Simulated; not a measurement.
## From PBEsol to G0W0: Ga2AsP (zincblende [001] superlattice) (P-4m2)

Wanted: the gap of Ga2AsP (zincblende [001] superlattice) (P-4m2) with a many-body correction, and the time that it takes.

Method: PBEsol, then G0W0 on it, plane waves, PAW.

The structure was built from a prototype and need not be the compound's stable phase.

**1. Set-up**

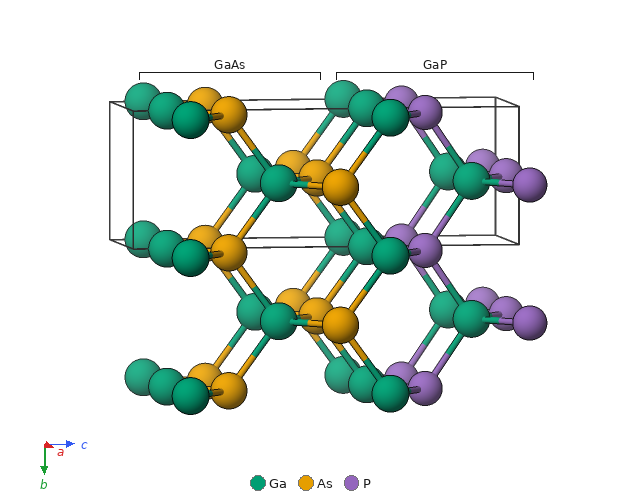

Start, viewed from the side, with the c axis across the page; gallium teal, arsenic orange, phosphorus purple. 2×2×1 cells are drawn. Some periodic images of atoms are drawn too.

The start is a generated structure, not a measured one.

The logs state that the PAW files were generated under PBE.

**2. Relaxing the structure**

The structure is relaxed first.

This step: DFT, PBEsol, plane waves, PAW; PAW set soft_1.

Contents of input.yaml:

```yaml
crystal:
  lattice:
    - [3.9259275598, 0.0, 0.0]
    - [0.0, 3.9259275598, 0.0]
    - [0.0, 0.0, 11.1079184345]
  atoms:
    - { symbol: Ga, position: [0.0, 0.0, 0.0602133429] }
    - { symbol: As, position: [0.5, 0.0, 0.1897866571] }
    - { symbol: Ga, position: [0.5, 0.5, 0.3193599712] }
    - { symbol: As, position: [0.0, 0.5, 0.4489332853] }
    - { symbol: Ga, position: [0.0, 0.0, 0.5785065994] }
    - { symbol: P, position: [0.5, 0.0, 0.6989332853] }
    - { symbol: Ga, position: [0.5, 0.5, 0.8193599712] }
    - { symbol: P, position: [0.0, 0.5, 0.9397866571] }
kpoints:
  mp_grid: { grid: [6, 6, 2] }
hamiltonian:
  xc: pbesol
  pseudopotentials: { kind: paw, paw: { folder: soft_1 }, xc_functional: pbe }
scf:
  occupations: { method: fermi_dirac, width: 0.02 }
relax:
  f_tol: 0.015
  max_steps: 100
  cell: {}
```

On the command line:

```
dft run input.yaml --threads 8 --pin off --max-ram 17510MiB --backend cpu --events-out ev --progress --plain --runs-dir out
```

Numbers of over 12 decimals in the logs are rounded to 6 here.

The program printed:

```text
Engine: dft, aarch64-unknown-linux-gnu
Pseudopotentials: kind: paw
Pseudopotential: Ga, paw, valence charge 13, recommended cutoff 420 eV (normal), soft_1/Ga.paw
Pseudopotential: As, paw, valence charge 15, recommended cutoff 420 eV (normal), soft_1/As.paw
Pseudopotential: P, paw, valence charge 5, recommended cutoff 420 eV (normal), soft_1/P.paw
Functional definition: PBEsol
  exchange = pbesol_x
  correlation = pbesol_c
Crystal: 8 atoms, lattice volume = 171.205 Å³
Basis set: ecut = 420 eV, 3381 PW (Γ), exchange–correlation on 54×54×150 points (8 copies of the dense FFT grid, shifted against one another)
Bands: 56, of which v1, the nominal top of the filled ones, is band 46 counted from 1 (45 counted from 0)
Symmetry: 8 space group operations
Space group: P-4m2 (ITA 115), of the structure as read, at distance tolerance 5.6e-5 Å
k-points: 20 of 72
Non-local potential: Ga, projectors of the file, l = 0: 2, l = 1: 2, l = 2: 3, l = 3: 1
Non-local potential: As, projectors of the file, l = 0: 2, l = 1: 2, l = 2: 3, l = 3: 1
Non-local potential: P, projectors of the file, l = 0: 2, l = 1: 2, l = 2: 1
PAW form: soft (Blöchl's): semilocal exchange-correlation on the pseudo side does not see the compensation charge
PAW frozen core: Ga, regenerated for the run's functional, and the local potential with it (the file was generated under x = pbe(κ = 0.804, μ = 0.219515), c = pbe(β = 0.066725))
PAW frozen core: As, regenerated for the run's functional, and the local potential with it (the file was generated under x = pbe(κ = 0.804, μ = 0.219515), c = pbe(β = 0.066725))
PAW frozen core: P, regenerated for the run's functional, and the local potential with it (the file was generated under x = pbe(κ = 0.804, μ = 0.219515), c = pbe(β = 0.066725))
PAW one-centre angular grid: Ga, 590 points (default); XC on 64 Gauss nodes
PAW one-centre angular grid: As, 590 points (default); XC on 64 Gauss nodes
PAW one-centre angular grid: P, 110 points (default); XC on 64 Gauss nodes
Initial density: superposition of atomic densities (chi_scale 0.1, normalization cell, long waves kept (reshape's long-wave potential 0.29 eV rms))
Initial wavefunctions: pseudopotential atomic-orbital guess
Functional: x = pbesol(κ = 0.804, μ = 0.123457), c = pbesol(β = 0.046)
SCF iter   1: F=—  HF=-26082.461569 eV  |F-HF|=—  |Δ(HF+E_count)|=         —  Δρ=4.49e-2  dr2=3.08e0  ethr=3.10e-3  ⟨swp⟩=7.0  Hψ=4472  notcnv=0
preconditioner: auto → Resta (q_TF=auto, 2.460 Å⁻¹)  ε∞=3.8  [insulator: Δε(μ)=0.912 eV  Ē_g=14.272 eV  σ=0.020 eV  W_gap=1.00  n_scr=48 (ndim 8)  ℏωp=24.1 eV  f_vac=0.000  D(μ)=0.00/eV (n_scr^D=0)  ε∞_Penn≈3.8]
SCF iter   2: F=—  HF=-26081.932541 eV  |F-HF|=—  |Δ(HF+E_count)|=   5.29e-1  Δρ=2.48e-2  dr2=7.02e-1  ethr=3.10e-3  ⟨swp⟩=2.6  Hψ=1457  notcnv=0  defer=77
SCF iter   3: F=—  HF=-26081.786720 eV  |F-HF|=—  |Δ(HF+E_count)|=   1.46e-1  Δρ=5.19e-3  dr2=9.57e-2  ethr=7.63e-4  ⟨swp⟩=2.4  Hψ=1393  notcnv=0  defer=77
SCF iter   4: F=—  HF=-26081.771788 eV  |F-HF|=—  |Δ(HF+E_count)|=   1.49e-2  Δρ=1.56e-3  dr2=6.49e-3  ethr=1.04e-4  ⟨swp⟩=3.0  Hψ=2179  notcnv=0  defer=77
SCF iter   5: F=—  HF=-26081.772737 eV  |F-HF|=—  |Δ(HF+E_count)|=   9.49e-4  Δρ=9.47e-4  dr2=1.30e-3  ethr=7.06e-6  ⟨swp⟩=2.0  Hψ=2220  notcnv=0  defer=77
SCF iter   6: F=—  HF=-26081.773323 eV  |F-HF|=—  |Δ(HF+E_count)|=   5.86e-4  Δρ=3.50e-4  dr2=1.70e-4  ethr=1.41e-6  ⟨swp⟩=2.0  Hψ=1884  notcnv=0  defer=77
SCF iter   7: F=—  HF=-26081.773310 eV  |F-HF|=—  |Δ(HF+E_count)|=   1.29e-5  Δρ=7.56e-5  dr2=8.86e-6  ethr=1.85e-7  ⟨swp⟩=2.0  Hψ=1963  notcnv=0  defer=77
SCF iter   8: F=—  HF=-26081.773339 eV  |F-HF|=—  |Δ(HF+E_count)|=   2.92e-5  Δρ=3.63e-5  dr2=1.24e-6  ethr=9.63e-9  ⟨swp⟩=2.0  Hψ=1994  notcnv=0  defer=77
SCF iter   9: F=-26081.773344 eV  HF=-26081.773343 eV  |F-HF|=8.65e-8  |Δ(HF+E_count)|=   4.16e-6  Δρ=7.20e-6  dr2=7.51e-8  ethr=1.09e-10  ⟨swp⟩=4.0  Hψ=4999  notcnv=0
SCF 1 converged in 9 iterations: F = -26081.773344 eV  dr2 = 7.51e-8
  greatest PAW one-centre occupation: 0.999 electrons in one spin orbital (limit 2), on the As atom at site 3 (counted from 0), in its partial waves of l = 2
relax step   1: F+E_penalty+E_count = -26081.77334357 eV  Δ(F+E_penalty+E_count) = +0.000e0 eV  max|allowed force component| = 1.376e-2 eV/Å  Δτ_max = 0.0000 Å  P = -0.212 GPa  Ω = 171.205 Å³  (9 SCF iters, dr2 threshold 1.00e-7 eV, accepted)
[...]
relax step   2: F+E_penalty+E_count = -26081.77390115 eV  Δ(F+E_penalty+E_count) = -5.576e-4 eV  max|allowed force component| = 5.586e-3 eV/Å  Δτ_max = 0.0014 Å  P = -0.040 GPa  Ω = 170.819 Å³  energy of the carried Pulay correction = +6.313e-5 eV  (4 SCF iters, dr2 threshold 2.83e-7 eV, accepted)
[...]
relax step   3: F+E_penalty+E_count = -26081.77394275 eV  Δ(F+E_penalty+E_count) = -4.161e-5 eV  max|allowed force component| = 5.534e-4 eV/Å  Δτ_max = 0.0007 Å  P = -0.000 GPa  Ω = 170.730 Å³  energy of the carried Pulay correction = +7.765e-5 eV  (5 SCF iters, dr2 threshold 8.02e-9 eV, accepted)
[...]
relax step   4: F+E_penalty+E_count = -26081.77385805 eV  Δ(F+E_penalty+E_count) = +8.471e-5 eV  max|allowed force component| = 5.508e-4 eV/Å  Δτ_max = 0.0000 Å  P = -0.000 GPa  Ω = 170.730 Å³  stress off target by 9.39e-4 GPa  SCF on the basis re-selected at this cell (its energy is not comparable with the rows above)  (5 SCF iters)
basis re-selected at this cell: Δ(F+E_penalty+E_count) = +8.471e-5 eV, ΔP = -0.000 GPa vs the last step (what re-selecting the basis moved, of the pressure what is left beyond the Pulay correction that the steps carried, after the strain that the cell walked since its last selection, with what the two solves' SCF thresholds leave and, on support functions, any second-order correction that the steps lacked; it is no m [...]
SCF converged after 5 iterations
Free energy (F): -26081.773858 eV
Harris-Foulkes:  -26081.773858 eV  (|F-HF|=3.27e-11)
Internal energy: -26081.773858 eV  (E = F + TS)
E sigma→0 (E₀):  -26081.773858 eV
Fermi energy:    8.019473 eV
--- Per-component energies (eV) ---
  E_band       = -767.653801
  E_kinetic    = 781.269601
  E_local      = -11595.754351  (includes V_loc(G=0)·N_el)
  E_nonlocal   = -1086.535762
  E_hartree    = 6749.854077
  E_xc         = -536.080475
  E_vxc        = -494.479325  (∫ρ·V_xc dr)
  E_paw        = -12837.865541  (= ΣΔE_a)
  E_vpaw       = -1871.861353  (= ΣTr[D̂ρ^β])
  E_aug_tail   = -0.000843  (compensation charges beyond the density's cutoff)
  E_ewald      = -7562.137532
  E_core_change = 5.476969  (= ΣΔE_core)
  E_smearing   = -0.000000  (= −TS)
  E_closure    = -0.000000  (closes the sum)
  Σ components = -26081.773858   (vs F -26081.773858, Δ=0.00e0)
--- Forces (eV/Å), atoms counted from 1 ---
  atom   1  Ga    -0.00000000     0.00000000     0.00055080
  atom   2  As    -0.00000000     0.00000000     0.00040575
  atom   3  Ga    -0.00000000     0.00000000    -0.00000000
  atom   4  As    -0.00000000     0.00000000    -0.00040575
  atom   5  Ga    -0.00000000     0.00000000    -0.00055080
  atom   6  P     -0.00000000     0.00000000    -0.00042902
  atom   7  Ga    -0.00000000     0.00000000    -0.00000000
  atom   8  P     -0.00000000     0.00000000     0.00042902
  max |Σ_I F_I| component: 4.69e-16 eV/Å
--- Stress (GPa, compression-positive) ---
       -0.000743       0.000000      -0.000000
        0.000000      -0.000743       0.000000
       -0.000000       0.000000       0.000939
  P = ⅓ Tr σ = -0.0002 GPa (-0.002 kbar)
--- Relaxed structure (3 steps of the walk, 3 accepted, 1 SCFs on fresh bases) ---
  F+E_penalty+E_count = -26081.77385805 eV   max|allowed force component| = 5.508e-4 eV/Å   (the final SCF, on the basis selected at the relaxed cell)
  cell:  # Å, volume = 170.7303 Å³
    - [3.925947, 0.0, 0]
    - [0.0, 3.925947, 0.0]
    - [0, 0.0, 11.076986]
  atoms:
    - { symbol: Ga, position: [0, 0.0, 0.060215] }
    - { symbol: As, position: [0.500000, 0.0, 0.189882] }
    - { symbol: Ga, position: [0.500000, 0.500000, 0.319360] }
    - { symbol: As, position: [0, 0.500000, 0.448838] }
    - { symbol: Ga, position: [0, 0.0, 0.578505] }
    - { symbol: P, position: [0.500000, 0.0, 0.698866] }
    - { symbol: Ga, position: [0.500000, 0.500000, 0.819360] }
    - { symbol: P, position: [0, 0.500000, 0.939854] }
```

Run time: 7.8 s. Hardware: 8 threads of Arm Neoverse V2, shared host; peak memory 0.73 GiB.

Relaxation path:

| step | energy less that of the first step (eV) | largest force component (eV/Å) | pressure (GPa) | volume (Å³) |
| --- | --- | --- | --- | --- |
| 1 | 0.0000 | 0.0138 | -0.21 | 171.21 |
| 2 | -0.0006 | 0.0056 | -0.04 | 170.82 |
| 3 | -0.0006 | 0.0006 | 0.00 | 170.73 |
| 4* | -0.0005 | 0.0006 | 0.00 | 170.73 |

Relaxation steps marked * repeat the geometry before them on a plane-wave basis chosen anew for their cell, so energy and pressure can jump there.

Forces are held to the 8 operations that the run works with; a distortion that breaks them can't arise in this run.

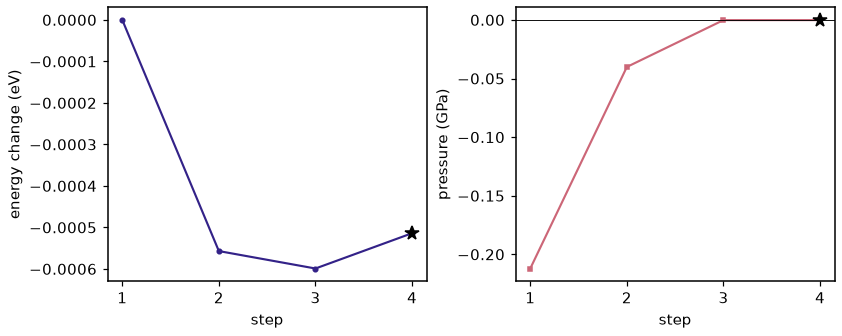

Energy and pressure along the relaxation. Stars mark steps on a basis chosen anew.

| conventional cell, symmetrised | before | after | change |
| --- | --- | --- | --- |
| a (Å) | 3.926 | 3.926 | +0.0 % |
| b (Å) | 3.926 | 3.926 | +0.0 % |
| c (Å) | 11.108 | 11.077 | -0.3 % |
| volume (Å³/atom) | 21.40 | 21.34 | -0.3 % |

**3. Bands along the symmetry lines**

Levels along a band path and on the mesh show where this functional puts the band edges.

Contents of input.yaml:

```yaml
crystal:
  lattice:
    - [3.9259473074, 0.0, 0.0]
    - [0.0, 3.9259473074, 0.0]
    - [0.0, 0.0, 11.0769864183]
  atoms:
    - { symbol: Ga, position: [0.0, 0.0, 0.0602152032] }
    - { symbol: As, position: [0.5, 0.0, 0.1898820111] }
    - { symbol: Ga, position: [0.5, 0.5, 0.3193599712] }
    - { symbol: As, position: [0.0, 0.5, 0.4488379313] }
    - { symbol: Ga, position: [0.0, 0.0, 0.5785047392] }
    - { symbol: P, position: [0.5, 0.0, 0.6988655742] }
    - { symbol: Ga, position: [0.5, 0.5, 0.8193599712] }
    - { symbol: P, position: [0.0, 0.5, 0.9398543682] }
kpoints:
  mp_grid: { grid: [6, 6, 2] }
  band_path:
    path:
      - [[0.0, 0.0, 0.0], [0.0, 0.5, 0.0], [0.5, 0.5, 0.0], [0.0, 0.0, 0.0], [0.0, 0.0, 0.5], [0.0, 0.5, 0.5], [0.5, 0.5, 0.5], [0.0, 0.0, 0.5]]
      - [[0.0, 0.5, 0.0], [0.0, 0.5, 0.5]]
      - [[0.5, 0.5, 0.0], [0.5, 0.5, 0.5]]
    npoints: 10
hamiltonian:
  xc: pbesol
  pseudopotentials: { kind: paw, paw: { folder: soft_1 }, xc_functional: pbe }
scf:
  occupations: { method: fermi_dirac, width: 0.02 }
  n_extra_bands: 6
output:
  eigenvalues: true
  forces: true
  stress: true
  write_density: true
  write_potential: true
  elf: true
  volumetric_format: npy
```

The program printed:

```text
[...]
Crystal: 8 atoms, lattice volume = 170.730 Å³
Basis set: ecut = 420 eV, 3357 PW (Γ), exchange–correlation on 54×54×150 points (8 copies of the dense FFT grid, shifted against one another)
Bands: 52, of which v1, the nominal top of the filled ones, is band 46 counted from 1 (45 counted from 0)
Symmetry: 8 space group operations
[...]
k-points: 20 of 72
[...]
SCF iter   1: F=—  HF=-26082.462980 eV  |F-HF|=—  |Δ(HF+E_count)|=         —  Δρ=4.50e-2  dr2=3.08e0  ethr=3.10e-3  ⟨swp⟩=7.2  Hψ=4149  notcnv=0
[...]
SCF iter   9: F=-26081.773858 eV  HF=-26081.773858 eV  |F-HF|=8.33e-8  |Δ(HF+E_count)|=   3.31e-6  Δρ=6.64e-6  dr2=6.87e-8  ethr=1.09e-10  ⟨swp⟩=16.1  Hψ=8933  notcnv=0
SCF 1 converged in 9 iterations: F = -26081.773858 eV  dr2 = 6.87e-8
[...]
NSCF: frozen V_eff on 93 k-points
SCF converged after 9 iterations
Free energy (F): -26081.773858 eV
[...]
Internal energy: -26081.773858 eV  (E = F + TS)
E sigma→0 (E₀):  -26081.773858 eV
Fermi energy:    8.019438 eV
[...]
--- Forces (eV/Å), atoms counted from 1 ---
  atom   1  Ga     0.00000000     0.00000000     0.00055098
  atom   2  As    -0.00000000     0.00000000     0.00040220
  atom   3  Ga    -0.00000000     0.00000000     0.00000000
  atom   4  As    -0.00000000     0.00000000    -0.00040220
  atom   5  Ga     0.00000000     0.00000000    -0.00055098
  atom   6  P     -0.00000000     0.00000000    -0.00041016
  atom   7  Ga     0.00000000     0.00000000     0.00000000
  atom   8  P     -0.00000000     0.00000000     0.00041016
  max |Σ_I F_I| component: 1.69e-26 eV/Å
--- Stress (GPa, compression-positive) ---
       -0.000623       0.000000       0.000000
        0.000000      -0.000623       0.000000
        0.000000       0.000000       0.001046
  P = ⅓ Tr σ = -0.0001 GPa (-0.001 kbar)
--- Band table (eV; the first three rows and the last of 20) ---
  k-point 0: bands = [... 42 lower, 5.8078, 7.4477, 7.4868, 7.4868, 8.5367, 8.8386, 8.8989, 9.4214, ... 2 higher]
  k-point 1: bands = [... 42 lower, 6.6325, 6.6325, 6.9747, 6.9747, 8.7548, 8.8768, 9.7197, 9.7669, ... 2 higher]
  k-point 2: bands = [... 42 lower, 5.8107, 5.9400, 6.7624, 7.3795, 9.1061, 9.6528, 10.0010, 10.0482, ... 2 higher]
  k-point 19: bands = [... 42 lower, 4.2939, 4.3467, 4.4423, 4.4423, 9.8664, 9.8664, 10.1732, 10.1732, ... 2 higher]
```

Wall time 8.7 s (8 threads); peak memory 1 GiB; 67 s of CPU time.

Reading the cycles: dr2 is the Hartree energy of the density residual (eV), the measure of convergence; HF is the Harris–Foulkes estimate of the energy, which meets the free energy F at convergence.

This step gave:

```
pressure             : -6.69e-5 GPa
filled bands         : 46
gap                  : 1.050 eV
valence top at       : Γ
conduction bottom at : Γ
least direct gap     : 1.050 eV
```

Over mesh and path the gap is 1.050 eV, direct, at k = Γ.

The electronic bands at the labelled points (eV, zero at the top of the highest nominally filled band):

| point | band 43 | band 44 | band 45 | band 46 | band 47 | band 48 | band 49 | band 50 |
| --- | --- | --- | --- | --- | --- | --- | --- | --- |
| Γ | -1.68 | -0.04 | 0.00 | 0.00 | 1.05 | 1.35 | 1.41 | 1.93 |
| X | -1.17 | -1.17 | -0.93 | -0.92 | 1.21 | 1.21 | 2.81 | 2.82 |
| M | -2.73 | -2.73 | -2.73 | -2.73 | 1.40 | 1.40 | 1.62 | 1.62 |
| Γ | -1.68 | -0.04 | 0.00 | 0.00 | 1.05 | 1.35 | 1.41 | 1.93 |
| Z | -0.85 | -0.85 | -0.51 | -0.51 | 1.27 | 1.39 | 2.23 | 2.28 |
| R | -1.54 | -1.52 | -0.94 | -0.92 | 2.15 | 2.16 | 2.35 | 2.36 |
| A | -3.19 | -3.14 | -3.04 | -3.04 | 2.38 | 2.38 | 2.69 | 2.69 |
| Z | -0.85 | -0.85 | -0.51 | -0.51 | 1.27 | 1.39 | 2.23 | 2.28 |
| jump to X | -1.17 | -1.17 | -0.93 | -0.92 | 1.21 | 1.21 | 2.81 | 2.82 |
| R | -1.54 | -1.52 | -0.94 | -0.92 | 2.15 | 2.16 | 2.35 | 2.36 |
| jump to M | -2.73 | -2.73 | -2.73 | -2.73 | 1.40 | 1.40 | 1.62 | 1.62 |
| A | -3.19 | -3.14 | -3.04 | -3.04 | 2.38 | 2.38 | 2.69 | 2.69 |

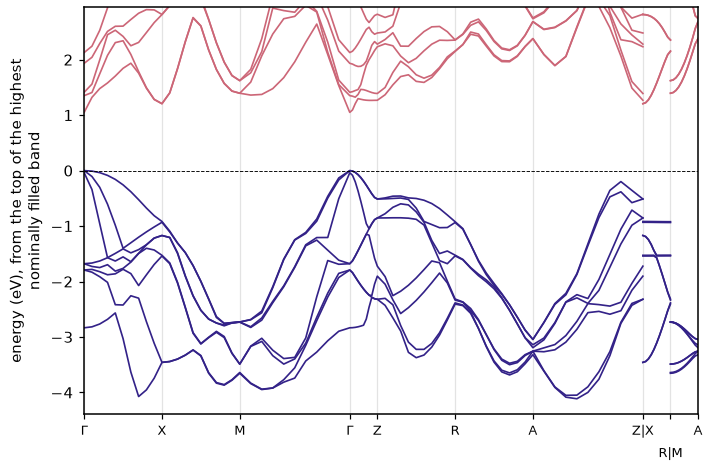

Electronic bands along the path; lines of filled and empty bands in two colours.

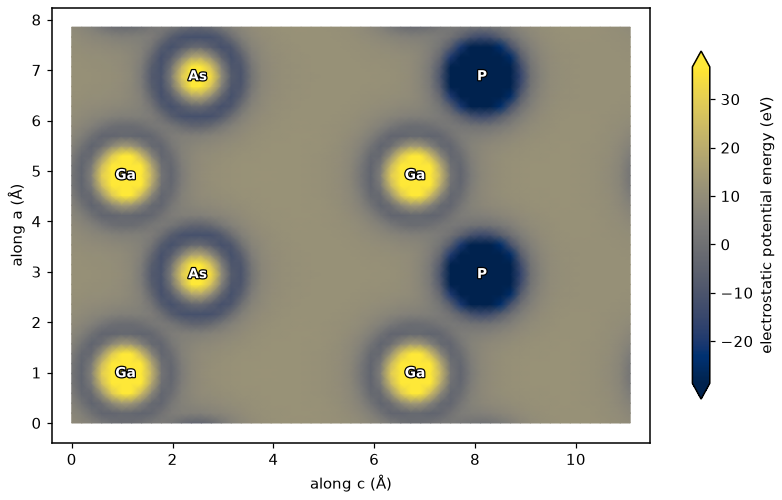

Electrostatic potential energy in the ca plane at fractional y = 0.000, with atoms of Ga and As and P within 0.2 Å of it. With pseudopotentials it is smooth inside the atoms' cores, unlike the true potential. The map starts off the cell's origin, so that atoms lie inside it.

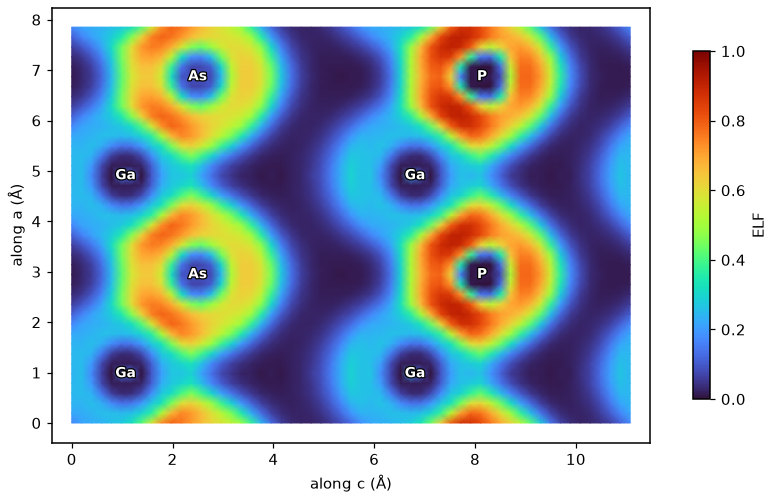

ELF in the ca plane at fractional y = 0.000, with atoms of Ga and As and P within 0.2 Å of it. It is the smooth field of the valence electrons, not physical close to the nuclei. The map starts off the cell's origin, so that atoms lie inside it.

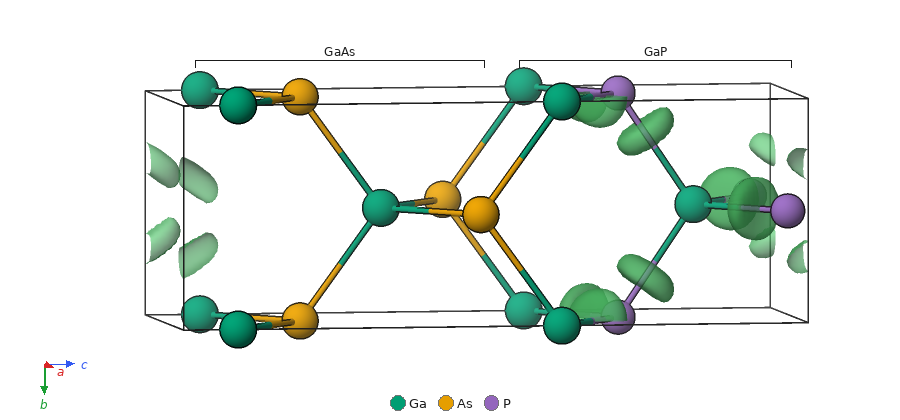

Surface of ELF = 0.83.

(Part 1 of 2 ends here.)

[Paths, hosts, dates, memory and timing lines, banners, echoed tables and standing remarks are left out of the program output.]

[Logs are printed without paths, hosts, clocks, repeated set-up lines and the standing remarks that a program may print on its own settings, such as how far it seeks lower states.]

[Runs of the session that timed out or met a known fault of the program may be left out.]

[Cells called generated may have been cut or substituted from an entry of the Crystallography Open Database or the Materials Project.]

[Hosts, paths, dates, database ids (printed as entryN), source tags and the programs' standing remarks are cut or masked in the printed files.]

[Where an RPA ε∞ is given, it is that of the G0W0 mesh and is not shown converged in it. Names of k-points follow the symmetry that the program found, which can be lower than the space group named. Band edges on a path are those of the sampled points; other points can move an edge, and change direct to indirect where valleys lie close.]

[Hybrid gaps are those of their k-mesh and are not shown converged in it.]
